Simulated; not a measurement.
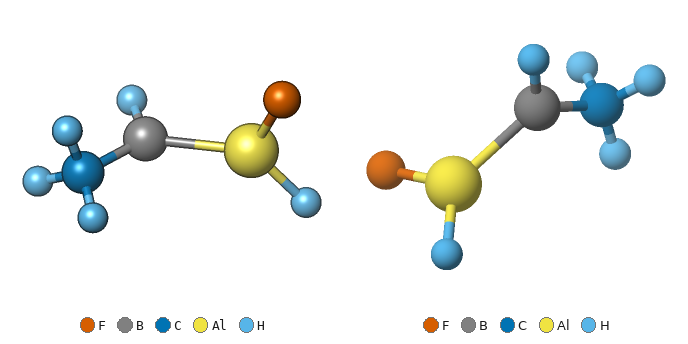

Two views of one molecule.

The geometry was computed by an optimisation with PBE0-D4/def2-TZVP. No frequency run is at hand to confirm it as a minimum.

Give the formula.

CH5AlBF, 9 atoms: 1 carbon, 5 hydrogen, 1 aluminium, 1 boron and 1 fluorine.

How many atoms are distinct by symmetry?

9: 1 F, 1 B, 1 C, 1 Al, 1 H, 1 H, 1 H, 1 H, 1 H.

Which point group does it belong to?

C1.

The parts below concern this one geometry. Atoms keep their numbers from picture to picture.

Shape

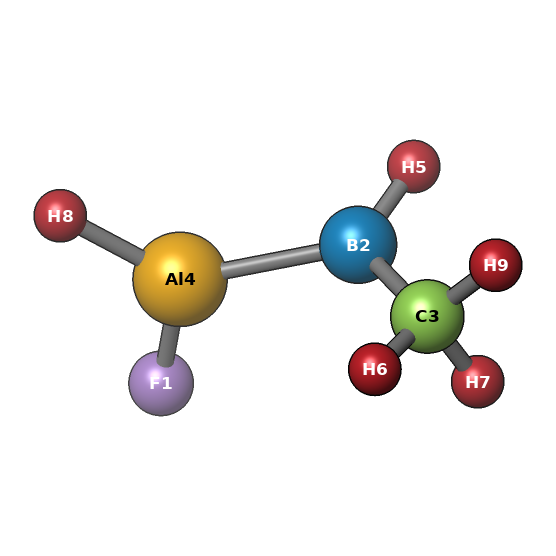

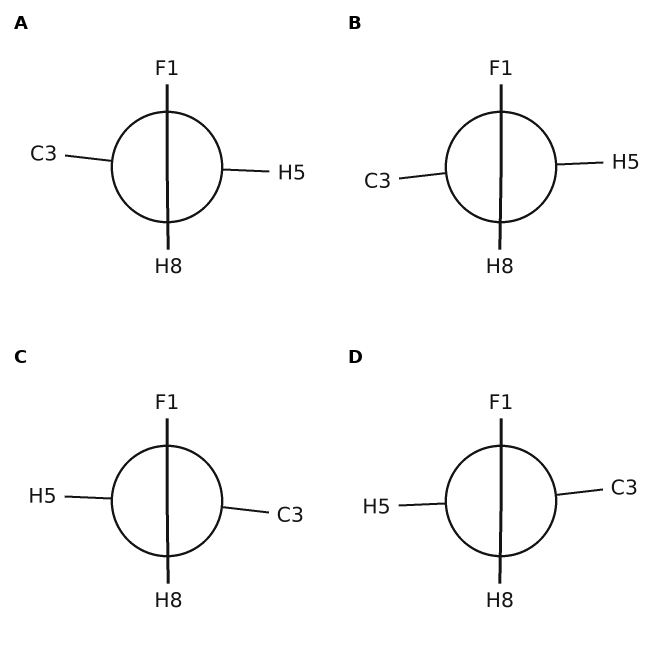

Depth is shown by fading: the farther an atom, the more it takes the colour of the background. Bonds that would overlap in a projection are set slightly apart. No frequency run is at hand to confirm it as a minimum.

Which Newman projection shows the view along Al4–B2, with Al4 in front?

A. The torsion angle F1–Al4–B2–C3 is −84°, about perpendicular.

Dipole moment

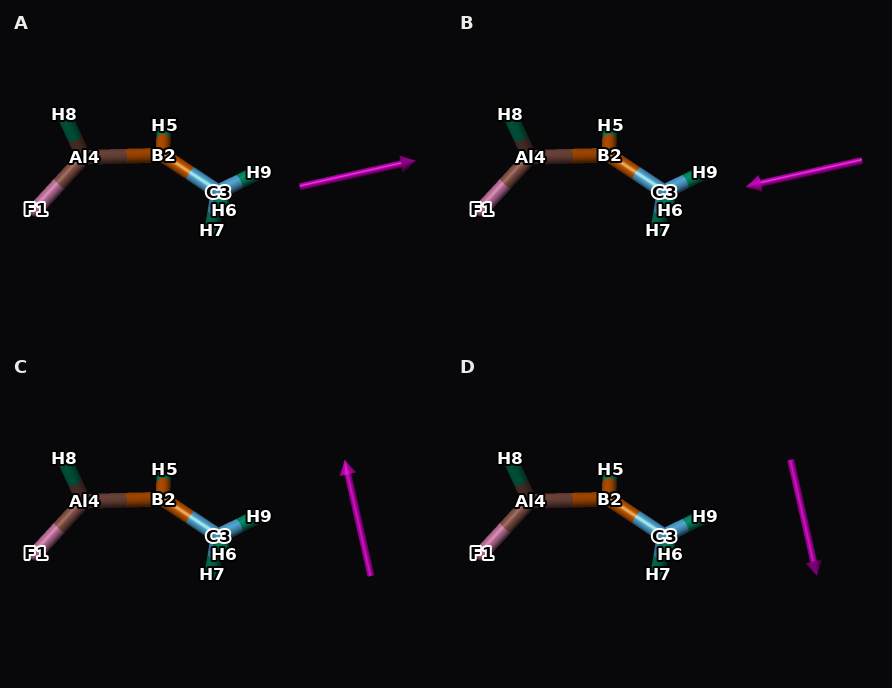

The same molecule four times, each with an arrow. No frequency run is at hand to confirm it as a minimum. Properties computed with RKS PBE0-D4/def2-TZVP.

Which arrow points along the dipole moment, from the negative to the positive end?

A. The dipole moment is 2.20 D; it points from the side of F1 to the side of H9 (the outermost atoms at the two ends).

Electronic properties

No frequency run is at hand to confirm it as a minimum. Properties computed with RKS PBE0-D4/def2-TZVPP.

Give the dispersion correction at this level.

−10.5 kJ/mol.

Give the HOMO energy (Kohn–Sham orbital) at this level.

−7.29 eV.

Estimate the HOMO–LUMO gap.

5.27 eV.

Charges

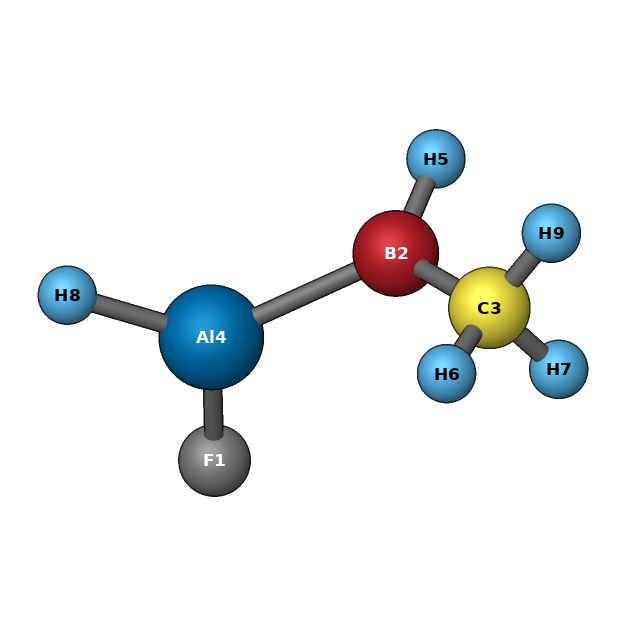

The questions are on Mulliken charges. No frequency run is at hand to confirm it as a minimum. Properties computed with RKS PBE0-D4/def2-TZVP.

Which atom carries the highest charge (most positive or least negative)?

Al4 (0.51 e).

And the lowest?

C3 (−0.42 e).

List the Mulliken charges.

```json
{"atom": "F1", "value (e)": "−0.36"}
{"atom": "B2", "value (e)": "−0.09"}
{"atom": "C3", "value (e)": "−0.42"}
{"atom": "Al4", "value (e)": "0.51"}
{"atom": "H5", "value (e)": "0.02"}
{"atom": "H6", "value (e)": "0.13"}
{"atom": "H7", "value (e)": "0.16"}
{"atom": "H8", "value (e)": "−0.10"}
{"atom": "H9", "value (e)": "0.14"}
```

Mulliken values depend strongly on the basis set and can even reverse the polarity of a bond.

Wall-clock times with 9 atoms in the input: PBE0-D4/def2-TZVPP, 2.3 s; PBE0-D4/def2-TZVP, 82 s. They ran on 2 threads of Arm Neoverse V2. Launch command: `dft run in.yaml --threads 2 --pin off --events-out ev --progress --plain --max-ram 4352MiB`. The times give a sense of scale, and aren't a controlled comparison. The hosts were shared, and the program was a development build.
